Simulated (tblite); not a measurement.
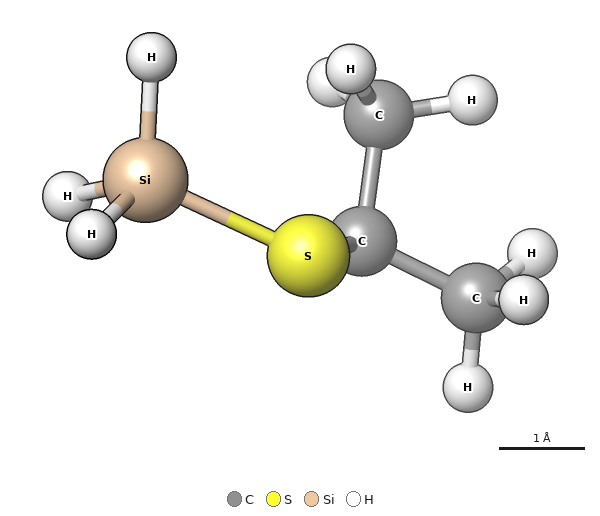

*The starting structure (ball-and-stick view, seen at a tilt).*

## C3H9SSi: geometry relaxation (part 1 of 4)

The run: geometry relaxation of C3H9SSi, multiplicity 2, SMILES C[C](C)S[SiH3]. Method and program: GFN2-xTB geometry optimisation, gas phase (tblite 0.8.0).

It belongs to a series of runs on one base structure; here: X = H replaced by SSiH3.

### Input
```
{"job": {"kind": "relax", "xc": "GFN2-xTB", "basis": "xTB"}, "charge": 0, "multiplicity": 2}
C     -1.947400    -0.976900     0.179500
C     -0.599600    -0.490300     0.653000
C     -0.717400     0.997600     0.921900
S      0.640000    -0.658500    -0.657400
Si     2.584400    -0.018100    -0.055100
H     -2.797000    -0.407400     0.647300
H     -2.066100    -0.873100    -0.923200
H     -2.108300    -2.050000     0.428700
H     -1.748600     1.311800     0.612300
H     -0.538500     1.263400     1.985300
H      0.007900     1.534800     0.276200
H      3.573800    -0.676200    -0.945500
H      2.939800    -0.389800     1.317600
H      2.776300     1.432300    -0.182600
```

The first line tells a small driver script what to run in tblite; the rest is the geometry in Å.

Run as:
```bash
OMP_NUM_THREADS=1 python <driver script> task.json out
```

### The program's output
```
step      E/eV     max force
  0    -433.18210    2.397
  1    -433.35850    1.751
  2    -433.51665    0.710
  3    -433.57023    0.726
  4    -433.68465    0.675
  5    -433.75000    0.688
  6    -433.79766    0.613
  7    -433.83801    0.560
  8    -433.87771    0.439
  9    -433.89903    0.452
 10    -433.91213    0.398
 11    -433.92369    0.329
 12    -433.93532    0.262
 13    -433.94492    0.208
 14    -433.94972    0.174
 15    -433.95281    0.158
 16    -433.95712    0.176
 17    -433.96118    0.185
 18    -433.96412    0.140
 19    -433.96624    0.129
 20    -433.96862    0.128
 21    -433.97125    0.148
 22    -433.97380    0.168
 23    -433.97589    0.118
 24    -433.97748    0.119
 25    -433.97864    0.110
 26    -433.97964    0.106
 27    -433.98074    0.115
 28    -433.98231    0.126
 29    -433.98481    0.191
 30    -433.98827    0.244
 31    -433.99179    0.208
 32    -433.99478    0.129
 33    -433.99697    0.127
 34    -433.99829    0.100
 35    -433.99932    0.089
 36    -433.99986    0.064
 37    -434.00018    0.053
 38    -434.00053    0.067
 39    -434.00102    0.070
 40    -434.00157    0.083
 41    -434.00213    0.080
 42    -434.00273    0.084
 43    -434.00356    0.137
 44    -434.00483    0.169
 45    -434.00653    0.153
 46    -434.00832    0.117
 47    -434.00996    0.097
 48    -434.01127    0.090
 49    -434.01222    0.092
 50    -434.01291    0.061
 51    -434.01339    0.062
 52    -434.01375    0.070
 53    -434.01418    0.077
 54    -434.01506    0.068
 55    -434.01564    0.044
 56    -434.01601    0.038
 57    -434.01626    0.042
 58    -434.01659    0.055
 59    -434.01700    0.067
 60    -434.01745    0.063
 61    -434.01779    0.043
 62    -434.01804    0.034
 63    -434.01824    0.035
 64    -434.01843    0.037
 65    -434.01858    0.030
 66    -434.01869    0.025
 67    -434.01878    0.025
 68    -434.01888    0.026
 69    -434.01900    0.031
 70    -434.01914    0.025
 71    -434.01926    0.023
 72    -434.01936    0.028
 73    -434.01949    0.030
 74    -434.01969    0.038
 75    -434.02002    0.054
 76    -434.02049    0.055
 77    -434.02100    0.052
 78    -434.02137    0.049
 79    -434.02166    0.044
 80    -434.02206    0.066
 81    -434.02284    0.109
 82    -434.00947    0.577
 83    -434.02382    0.080
 84    -434.02453    0.078
 85    -434.01671    0.560
 86    -434.02633    0.082
 87    -434.02744    0.081
 88    -434.01371    0.640
 89    -434.02876    0.074
 90    -434.02968    0.067
 91    -434.02171    0.524
 92    -434.03123    0.059
 93    -434.03207    0.060
 94    -434.03270    0.215
 95    -434.03378    0.079
 96    -434.03426    0.074
 97    -434.03581    0.064
 98    -434.03618    0.045
 99    -434.03675    0.052
100    -434.03720    0.049
101    -434.03751    0.047
102    -434.03771    0.050
103    -434.03795    0.045
104    -434.03817    0.046
105    -434.03860    0.051
106    -434.03886    0.043
107    -434.03908    0.043
108    -434.03924    0.025
109    -434.03932    0.014
110    -434.03936    0.013
111    -434.03939    0.015
112    -434.03944    0.016
113    -434.03951    0.017
114    -434.03958    0.018
115    -434.03965    0.020
116    -434.03971    0.021
117    -434.03977    0.021
118    -434.03985    0.021
119    -434.03993    0.020
120    -434.04004    0.025
121    -434.04020    0.036
122    -434.04039    0.044
123    -434.04052    0.074
124    -434.04082    0.053
125    -434.04104    0.034
126    -434.04123    0.038
127    -434.04141    0.025
128    -434.04154    0.031
129    -434.04169    0.031
130    -434.04165    0.066
131    -434.04186    0.018
132    -434.04191    0.016
133    -434.04199    0.024
134    -434.04204    0.014
135    -434.04212    0.017
136    -434.04221    0.024
137    -434.04227    0.023
138    -434.04231    0.023
139    -434.04237    0.022
140    -434.04239    0.014
141    -434.04243    0.022
142    -434.04247    0.025
143    -434.04256    0.033
144    -434.04264    0.035
145    -434.04278    0.028
146    -434.04295    0.032
147    -434.04331    0.045
148    -434.04384    0.068
149    -434.04004    0.319
150    -434.04512    0.127
151    -434.04605    0.087
152    -434.03325    0.618
153    -434.04620    0.191
154    -434.04570    0.160
155    -434.04830    0.049
156    -434.04913    0.119
157    -434.04987    0.107
158    -434.05035    0.147
159    -434.05079    0.089
160    -434.05168    0.058
161    -434.05241    0.077
162    -434.05298    0.089
163    -434.05386    0.054
164    -434.05466    0.071
165    -434.05475    0.123
166    -434.05520    0.140
167    -434.05590    0.040
168    -434.05609    0.052
169    -434.05651    0.043
170    -434.05677    0.044
171    -434.05692    0.035
172    -434.05706    0.027
173    -434.05719    0.021
174    -434.05731    0.021
175    -434.05735    0.015
176    -434.05737    0.015
177    -434.05740    0.013
178    -434.05742    0.014
179    -434.05746    0.014
180    -434.05750    0.015
181    -434.05755    0.014
182    -434.05761    0.016
183    -434.05767    0.020
184    -434.05775    0.026
185    -434.05787    0.030
186    -434.05802    0.030
187    -434.05815    0.036
188    -434.05831    0.033
189    -434.05844    0.034
190    -434.05865    0.023
191    -434.05871    0.015
192    -434.05878    0.015
193    -434.05881    0.018
194    -434.05885    0.013
195    -434.05887    0.010
```

### Trajectory as extended XYZ (Å, eV, eV/Å), 57 of the 196 frames kept, from step=0 to step=195
```
14
Properties=species:S:1:pos:R:3:forces:R:3 step=0 energy=-433.18210
C    -1.9474   -0.9769    0.1795   -0.8210  -1.0070   0.2220
C    -0.5996   -0.4903    0.6530   -0.3510   1.5920  -1.7570
C    -0.7174    0.9976    0.9219   -0.0470   0.5780   0.3320
S     0.6400   -0.6585   -0.6574   -0.2510  -1.1690   0.1280
Si    2.5844   -0.0181   -0.0551    1.0220   0.0780   0.2440
H    -2.7970   -0.4074    0.6473    0.9040  -0.5660  -0.2550
H    -2.0661   -0.8731   -0.9232    0.1860  -0.1130   0.6710
H    -2.1083   -2.0500    0.4287    0.1590   0.5540  -0.2570
H    -1.7486    1.3118    0.6123    0.9720   0.0990   0.5370
H    -0.5385    1.2634    1.9853   -0.1750  -0.0870  -0.6210
H     0.0079    1.5348    0.2762   -0.4710   0.0210   0.7460
H     3.5738   -0.6762   -0.9455   -0.5850   0.1350   0.1410
H     2.9398   -0.3898    1.3176   -0.3080  -0.0190  -0.0990
H     2.7763    1.4323   -0.1826   -0.2350  -0.0960  -0.0340
14
Properties=species:S:1:pos:R:3:forces:R:3 step=3 energy=-433.57023
C    -1.9617   -1.0053    0.1809    0.3480   0.1610  -0.1350
C    -0.6277   -0.4091    0.5420    0.1260  -0.1140  -0.2930
C    -0.7168    1.0238    0.9273    0.0670   0.0070  -0.1970
S     0.6417   -0.7369   -0.6473    0.4190  -0.4490   0.0780
Si    2.6244   -0.0139   -0.0418   -0.4120  -0.0200   0.0560
H    -2.7567   -0.4376    0.6432   -0.1700  -0.0020   0.2590
H    -2.0624   -0.8861   -0.8912   -0.2630  -0.2080  -0.3670
H    -2.0972   -2.0471    0.4214    0.2400  -0.3430   0.0970
H    -1.7081    1.3353    0.6462   -0.3840   0.5970   0.1400
H    -0.5461    1.2586    1.9677    0.0630  -0.1370   0.3270
H    -0.0086    1.5551    0.3189    0.3390   0.6420   0.0250
H     3.5402   -0.6736   -0.9451   -0.0770  -0.1440  -0.2160
H     2.9197   -0.3938    1.3214   -0.1170  -0.0740   0.2540
H     2.7586    1.4301   -0.1856   -0.1790   0.0830  -0.0300
14
Properties=species:S:1:pos:R:3:forces:R:3 step=7 energy=-433.83801
C    -1.9357   -1.0190    0.1430    0.0110   0.0820  -0.1070
C    -0.6211   -0.3261    0.3726   -0.1600   0.0520   0.3370
C    -0.7009    1.0831    0.8903    0.0760   0.0290  -0.0110
S     0.7191   -0.9153   -0.6033   -0.3380   0.2600   0.2040
Si    2.5949   -0.0242   -0.0150    0.1000  -0.0370   0.0360
H    -2.7248   -0.4888    0.6846    0.1380  -0.1150  -0.1310
H    -2.1375   -0.9607   -0.9318   -0.2740  -0.1480   0.0530
H    -2.0015   -2.0802    0.4283    0.4320   0.3520  -0.0550
H    -1.7102    1.4882    0.7188    0.3300  -0.0710  -0.1160
H    -0.5375    1.1917    1.9803    0.1150  -0.3530  -0.3570
H     0.0329    1.7191    0.3896   -0.0930   0.0060   0.0780
H     3.4687   -0.6936   -0.9785   -0.1070   0.0600   0.1330
H     2.8656   -0.4083    1.3718   -0.0430   0.0980  -0.1100
H     2.6873    1.4336   -0.1932   -0.1860  -0.2170   0.0460
14
Properties=species:S:1:pos:R:3:forces:R:3 step=10 energy=-433.91213
C    -1.9287   -1.0078    0.1192    0.0420   0.0500   0.0700
C    -0.6271   -0.3120    0.3822   -0.1560   0.1530  -0.3330
C    -0.6878    1.1006    0.8744    0.0470  -0.0820   0.0530
S     0.7052   -0.9215   -0.5700   -0.1150   0.0800  -0.0120
Si    2.5842   -0.0349   -0.0058   -0.0690  -0.0210   0.0290
H    -2.7113   -0.5104    0.6836   -0.1260   0.0330  -0.0190
H    -2.1940   -0.9974   -0.9461    0.0420   0.0600   0.1310
H    -1.9192   -2.0522    0.4262    0.2070  -0.0720  -0.0080
H    -1.6828    1.5231    0.7188    0.0440  -0.0500  -0.1170
H    -0.5169    1.1299    1.9523    0.1190   0.0060   0.1400
H     0.0411    1.7649    0.4096    0.0410  -0.1500  -0.0470
H     3.4422   -0.6945   -0.9737    0.0280  -0.0410   0.0210
H     2.8493   -0.4002    1.3765    0.0310   0.0330   0.0720
H     2.6451    1.4119   -0.1894   -0.1360   0.0000   0.0210
14
Properties=species:S:1:pos:R:3:forces:R:3 step=14 energy=-433.94972
C    -1.9253   -1.0042    0.1140   -0.0520   0.0040  -0.0130
C    -0.6560   -0.2457    0.2796    0.0500  -0.0170   0.0160
C    -0.6689    1.1152    0.8736    0.0010   0.0320  -0.0360
S     0.6920   -0.9473   -0.5505    0.0690   0.0310  -0.1570
Si    2.5620   -0.0487    0.0112   -0.0420  -0.0030   0.0090
H    -2.7184   -0.5338    0.6885   -0.0350  -0.0750   0.0820
H    -2.2342   -1.0229   -0.9348   -0.0390  -0.0220  -0.0510
H    -1.8087   -2.0458    0.4233   -0.0190   0.0820   0.0240
H    -1.6512    1.5622    0.7166   -0.0300   0.0170   0.0980
H    -0.4808    1.0813    1.9550   -0.0080   0.0250  -0.0600
H     0.0641    1.7863    0.4295    0.1350  -0.0970  -0.0250
H     3.4151   -0.7057   -0.9672    0.0190  -0.0030   0.0950
H     2.8355   -0.3896    1.4023    0.0340   0.0380  -0.0040
H     2.5740    1.3982   -0.1834   -0.0810  -0.0110   0.0230
14
Properties=species:S:1:pos:R:3:forces:R:3 step=17 energy=-433.96118
C    -1.9323   -0.9990    0.1131    0.0690   0.0280  -0.0370
C    -0.6583   -0.2362    0.2599   -0.0930  -0.0420   0.0460
C    -0.6624    1.1182    0.8695    0.0480  -0.0650  -0.0680
S     0.6914   -0.9351   -0.5769   -0.1500  -0.0090  -0.1080
Si    2.5479   -0.0527    0.0167    0.1070   0.0590   0.0500
H    -2.7318   -0.5483    0.7013    0.1150  -0.0550  -0.0140
H    -2.2474   -1.0276   -0.9360   -0.0440  -0.0150   0.0530
H    -1.7840   -2.0329    0.4269   -0.0900  -0.0230   0.0070
H    -1.6476    1.5673    0.7250    0.1000   0.0640   0.0470
H    -0.4695    1.0766    1.9498   -0.0040   0.0010  -0.0500
H     0.0927    1.7635    0.4238   -0.0060   0.0260   0.0050
H     3.4174   -0.7094   -0.9465    0.0150   0.0060   0.0720
H     2.8417   -0.3787    1.4082   -0.0180   0.0190  -0.0140
H     2.5415    1.3937   -0.1769   -0.0490   0.0060   0.0110
14
Properties=species:S:1:pos:R:3:forces:R:3 step=21 energy=-433.97125
C    -1.9320   -1.0008    0.1088   -0.0470  -0.0850   0.0530
C    -0.6657   -0.2355    0.2450    0.0720   0.0030  -0.0430
C    -0.6479    1.1147    0.8579    0.0000   0.0340   0.0440
S     0.6731   -0.9218   -0.6176    0.1230   0.0830   0.0050
Si    2.5410   -0.0501    0.0260   -0.1360  -0.0300  -0.0430
H    -2.7228   -0.5672    0.7133   -0.0120   0.0820   0.0470
H    -2.2710   -1.0356   -0.9309   -0.0150  -0.0030  -0.0010
H    -1.7791   -2.0311    0.4294   -0.0380  -0.0980  -0.0350
H    -1.6228    1.5900    0.7388    0.0290   0.0330  -0.0660
H    -0.4567    1.0682    1.9367    0.0640  -0.0490   0.0280
H     0.1161    1.7535    0.4191   -0.0180   0.0120  -0.0270
H     3.4246   -0.7128   -0.9158    0.0390   0.0060   0.0160
H     2.8408   -0.3667    1.4166   -0.0610  -0.0040   0.0210
H     2.5018    1.3947   -0.1695   -0.0010   0.0160   0.0010
14
Properties=species:S:1:pos:R:3:forces:R:3 step=24 energy=-433.97748
C    -1.9336   -1.0119    0.1134   -0.0090   0.0470   0.0150
C    -0.6674   -0.2350    0.2276   -0.0020  -0.0050   0.0270
C    -0.6360    1.1122    0.8546   -0.0070   0.0080  -0.0200
S     0.6700   -0.9032   -0.6479    0.0310  -0.0190  -0.0310
Si    2.5245   -0.0489    0.0289    0.0570   0.0280   0.0180
H    -2.7136   -0.5684    0.7265    0.0010   0.0260   0.0470
H    -2.2880   -1.0404   -0.9222   -0.0040  -0.0110   0.0170
H    -1.7860   -2.0475    0.4257    0.0110   0.0110  -0.0170
H    -1.5987    1.6110    0.7380   -0.0500  -0.0310  -0.0340
H    -0.4385    1.0566    1.9322    0.0460  -0.0510  -0.0060
H     0.1272    1.7491    0.4121    0.0320  -0.0240  -0.0080
H     3.4352   -0.7132   -0.8909   -0.0250   0.0460   0.0340
H     2.8289   -0.3592    1.4243   -0.1110   0.0030  -0.0440
H     2.4752    1.3984   -0.1642    0.0300  -0.0270   0.0010
14
Properties=species:S:1:pos:R:3:forces:R:3 step=28 energy=-433.98231
C    -1.9366   -1.0110    0.1220    0.0250  -0.0130  -0.0080
C    -0.6623   -0.2467    0.2351    0.0210  -0.0050  -0.0530
C    -0.6309    1.1072    0.8499    0.0250  -0.0390  -0.0110
S     0.6706   -0.8863   -0.6754   -0.0250  -0.0160   0.0160
Si    2.5230   -0.0411    0.0298   -0.0920  -0.0110  -0.0290
H    -2.7071   -0.5590    0.7437    0.0350  -0.0300   0.0020
H    -2.2956   -1.0387   -0.9122   -0.0170   0.0520   0.0140
H    -1.7987   -2.0529    0.4205    0.0180   0.0480   0.0400
H    -1.5951    1.6067    0.7267    0.0480  -0.0570   0.0410
H    -0.4196    1.0439    1.9259   -0.0380   0.0350  -0.0450
H     0.1372    1.7346    0.4013   -0.0100  -0.0050   0.0040
H     3.4449   -0.7023   -0.8706    0.0520  -0.0120  -0.0530
H     2.7943   -0.3561    1.4227   -0.0780  -0.0260   0.0950
H     2.4754    1.4012   -0.1617    0.0370   0.0800  -0.0130
14
Properties=species:S:1:pos:R:3:forces:R:3 step=31 energy=-433.99179
C    -1.9324   -1.0088    0.1336   -0.0090  -0.0380  -0.0360
C    -0.6566   -0.2463    0.1927    0.0200   0.0110  -0.0440
C    -0.6055    1.0950    0.8290    0.0470  -0.0120   0.0070
S     0.6645   -0.8865   -0.7275    0.1320   0.0750   0.0540
Si    2.5022   -0.0257    0.0365   -0.1850  -0.0910  -0.0290
H    -2.6748   -0.5597    0.7903    0.0290  -0.0220  -0.0020
H    -2.3365   -1.0363   -0.8822   -0.0450   0.0750  -0.0430
H    -1.7845   -2.0508    0.4188    0.0420  -0.0300   0.0810
H    -1.5665    1.6058    0.7210    0.0850  -0.0600   0.0860
H    -0.3763    1.0020    1.8983   -0.1040   0.0730   0.0130
H     0.1681    1.7232    0.3924   -0.0310   0.0090  -0.0510
H     3.4601   -0.6802   -0.8356    0.0190   0.0100   0.0170
H     2.6746   -0.3539    1.4492   -0.0440   0.0230  -0.0570
H     2.4628    1.4217   -0.1588    0.0460  -0.0240   0.0030
14
Properties=species:S:1:pos:R:3:forces:R:3 step=35 energy=-433.99932
C    -1.9287   -1.0116    0.1363    0.0250   0.0090  -0.0030
C    -0.6509   -0.2477    0.1653   -0.0020   0.0030   0.0150
C    -0.5853    1.0842    0.8177   -0.0130   0.0080   0.0210
S     0.6713   -0.8805   -0.7574   -0.0710  -0.0280  -0.0450
Si    2.4768   -0.0230    0.0369    0.0590   0.0160   0.0020
H    -2.6498   -0.5625    0.8171    0.0260  -0.0050  -0.0120
H    -2.3641   -1.0232   -0.8683   -0.0040  -0.0110   0.0180
H    -1.7751   -2.0523    0.4275    0.0290   0.0010  -0.0300
H    -1.5440    1.5955    0.7294   -0.0380   0.0180  -0.0020
H    -0.3654    0.9905    1.8875    0.0130   0.0090   0.0370
H     0.1824    1.7160    0.3776   -0.0150   0.0100  -0.0170
H     3.4696   -0.6634   -0.8088   -0.0130  -0.0050   0.0400
H     2.5959   -0.3492    1.4536   -0.0180   0.0140  -0.0270
H     2.4667    1.4268   -0.1564    0.0240  -0.0390   0.0010
```

Time and hardware: the GFN2-xTB geometry optimisation behind this (14 atoms in its input) took 1.1 s of wall time on one thread of Arm Neoverse V1, with a peak memory of 0.18 GiB. The host was shared, so the time is rough.
